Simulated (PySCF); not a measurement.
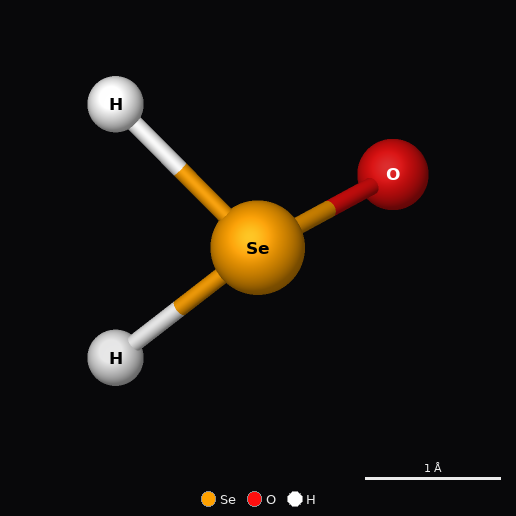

Rendered structure (ball-and-stick style).

The geometry was computed by an optimisation with PBE0/def2-TZVP.

Count the atoms of each element.

Answer. H₂OSe, 4 atoms: 2 hydrogen, 1 oxygen and 1 selenium.

How many sets of symmetry-equivalent atoms are there?

Answer. 3: 1 Se, 1 O, 2 H.

Count the bonded pairs by element.

Answer. 2 Se–H, 1 O–Se. Sticks follow a distance rule.

What is the point group of this geometry?

Answer. Cs.

More results for the same structure follow; atom numbers are the same in all pictures, views and colours differ.

## Geometry

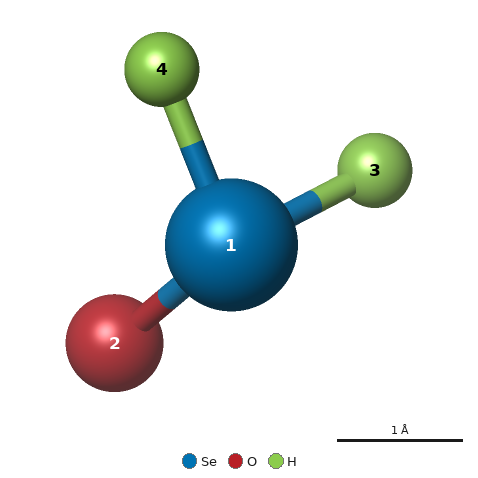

How are the neighbours of atom 1 arranged?

Answer. Se1 has 3 neighbours (O2 at 1.64, H3 at 1.51, H4 at 1.51 Å); the arrangement is trigonal pyramidal.

## Vibrations

Harmonic vibrations computed with RKS-based PBE0, Se def2-TZVP, O def2-TZVP, H def2-TZVP; non-relativistic; density fitting (PySCF 2.14.0) at a stationary point of the same level.

How many vibrational modes are there, and where do they lie?

Answer. 6 modes: 836, 880, 923, 1064, 2161, 2170 cm⁻¹.

## Charges

The questions are on atomic polar tensor charges. Method: RKS-based PBE0, Se def2-TZVP, O def2-TZVP, H def2-TZVP; non-relativistic; density fitting (PySCF 2.14.0).

Give the atomic polar tensor charges atom by atom.

```json
{"atom": "Se1", "value (e)": "0.87"}
{"atom": "O2", "value (e)": "−0.62"}
{"atom": "H3", "value (e)": "−0.12"}
{"atom": "H4", "value (e)": "−0.12"}
```

## Electronic properties

Level of theory: RKS-based PBE0, Se def2-TZVP, O def2-TZVP, H def2-TZVP; non-relativistic; density fitting (PySCF 2.14.0).

Estimate the ideal-gas entropy at 298 K (rigid rotor, harmonic).

Answer. 253.1 J/(mol K).

What is the dipole moment?

Answer. 3.79 D.

What is the HOMO energy (Kohn–Sham orbital)?

Answer. −7.28 eV.

Estimate the LUMO energy (Kohn–Sham orbital).

Answer. −0.40 eV.

Time and hardware: the PySCF run behind this (4 atoms in its input) took 16 s of wall time on 4 threads (processor not recorded).
